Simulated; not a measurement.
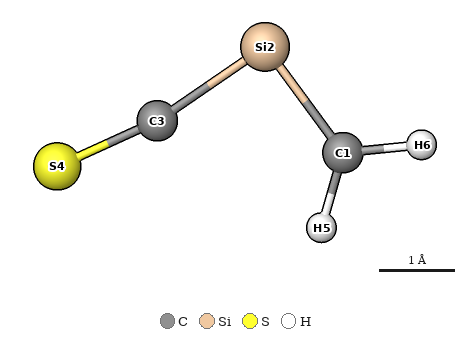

The input geometry of the first run (ball-and-stick view, seen at a tilt; atoms are numbered from 1 in the order of the input). Bond lengths as drawn: C–H 1.08 to 1.09 Å, C–S 1.53 Å and C–Si 1.77 to 1.83 Å.

# C$_{2}$H$_{2}$SSi: a changed input and its effect

System: C$_{2}$H$_{2}$SSi, SMILES C=[Si]=C=S.
Method of the first run: RKS r2SCAN-D4/def2-TZVPP.

The geometry comes from this level: PBE0-D4/def2-TZVP. Text and figures count atoms from 1; the logs count them from 0 in places.

**Input file, the first run**
```yaml
crystal:
  periodic: [false, false, false]
  atoms:
    - {symbol: C, position_ang: [-0.509539, 0.987960, -0.194614]}
    - {symbol: Si, position_ang: [-0.749575, -0.227603, 1.072647]}
    - {symbol: C, position_ang: [0.565754, -1.278628, 0.362994]}
    - {symbol: S, position_ang: [1.614384, -2.319761, -0.038610]}
    - {symbol: H, position_ang: [0.203424, 0.951656, -1.010340]}
    - {symbol: H, position_ang: [-1.124449, 1.886386, -0.192077]}
basis:
  gaussian: {orbitals: def2-TZVPP}
hamiltonian: {xc: r2scan, dispersion: d4}
```

Command:
```bash
dft run in.yaml --threads 2 --pin off --events-out ev --progress --plain --max-ram 4352MiB
```

Hardware: 2 threads of Arm Neoverse V1, 23 GiB of memory available, shared host.

**Output (the first run)**
```
Functional definition: r2SCAN
  parameter k0 = 0.174
  parameter k1 = 0.065
  parameter a1 = 4.9479
  exchange = r2scan_x(k0 = k0, k1 = k1, a1 = a1)
  correlation = r2scan_c
1050 factors; their error is unknown
mean field evaluation 1: about -20791.9773 eV, gradient 9.1e1 eV
mean field evaluation 2: about -20577.4958 eV, gradient 2.3e2 eV
mean field evaluation 4: about -20772.2231 eV, gradient 1.0e2 eV
mean field evaluation 8: about -20814.9212 eV, gradient 2.9e-1 eV
mean field evaluation 16: about -20814.8945 eV, gradient 1.5e-3 eV
mean field -20814.89453594 eV, -764.9332653534 hartree, gradient 4.6e-5 eV, S^2 0.000000; 0 other end points of the search recorded, 0 dependent functions left out
reference -20814.89454606 eV, -764.9332657255 hartree; 22, 22 occupied and 152, 152 virtual orbitals, 1050 factors
Total energy: -20814.93140161 eV, -764.9346201420 hartree
```

The input of the second run differs as follows (lines with − go, lines with + come):
```diff
-    - {symbol: C, position_ang: [-0.509539, 0.987960, -0.194614]}
-    - {symbol: Si, position_ang: [-0.749575, -0.227603, 1.072647]}
-    - {symbol: C, position_ang: [0.565754, -1.278628, 0.362994]}
-    - {symbol: S, position_ang: [1.614384, -2.319761, -0.038610]}
-    - {symbol: H, position_ang: [0.203424, 0.951656, -1.010340]}
-    - {symbol: H, position_ang: [-1.124449, 1.886386, -0.192077]}
+    - {symbol: C, position_ang: [-0.925866, 1.241448, 0.186794]}
+    - {symbol: Si, position_ang: [-0.278416, -0.175328, -0.331289]}
+    - {symbol: C, position_ang: [0.638276, -1.448303, 0.675283]}
+    - {symbol: S, position_ang: [1.265461, -2.816921, 0.108689]}
+    - {symbol: H, position_ang: [0.724920, -1.186779, 1.731662]}
+    - {symbol: H, position_ang: [-1.462639, 2.155425, -0.016415]}
```

How does the second run compare with the first run?

With the same method and basis, the second run lies 36.5 kcal/mol higher.

**Output (the second run)**
```
Functional definition: r2SCAN
  parameter k0 = 0.174
  parameter k1 = 0.065
  parameter a1 = 4.9479
  exchange = r2scan_x(k0 = k0, k1 = k1, a1 = a1)
  correlation = r2scan_c
1050 factors; their error is unknown
mean field evaluation 1: about -20790.5283 eV, gradient 9.0e1 eV
mean field evaluation 2: about -20658.3767 eV, gradient 1.6e2 eV
mean field evaluation 4: about -20787.4500 eV, gradient 7.5e1 eV
mean field evaluation 8: about -20813.3137 eV, gradient 3.1e-1 eV
mean field -20813.31377889 eV, -764.8751736034 hartree, gradient 1.9e-5 eV, S^2 0.000000; 0 other end points of the search recorded, 0 dependent functions left out
reference -20813.31378903 eV, -764.8751739760 hartree; 22, 22 occupied and 152, 152 virtual orbitals, 1050 factors
Total energy: -20813.34909099 eV, -764.8764712993 hartree
```

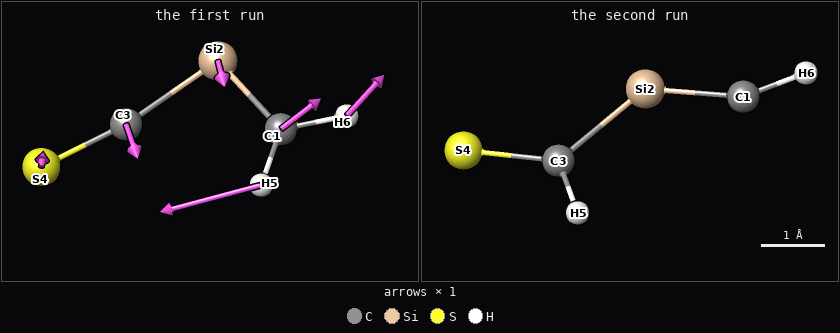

The two input geometries at one scale (ball-and-stick view, seen at a tilt). The pink arrows on the first give the shifts of the atoms after the best rigid fit, at true length. H5 moves most after the best rigid fit: 1.73 Å. By element the largest moves are H 1.73 Å, C 0.88 Å, Si 0.57 Å, S 0.32 Å. Among the contacts that change: C1–H5 1.084 → 3.318 Å, C3–H5 2.644 → 1.092 Å, C1–Si2 1.772 → 1.642 Å, C3–S4 1.531 → 1.609 Å.

**The two runs side by side**

| quantity | the first run | the second run |
| --- | --- | --- |
| outcome | converged | converged |
| total energy (hartree) | −764.934620 | −764.876471 |
| basis functions | 174 | 174 |
| wall time (shared host) | 4.1 s | 4.2 s |
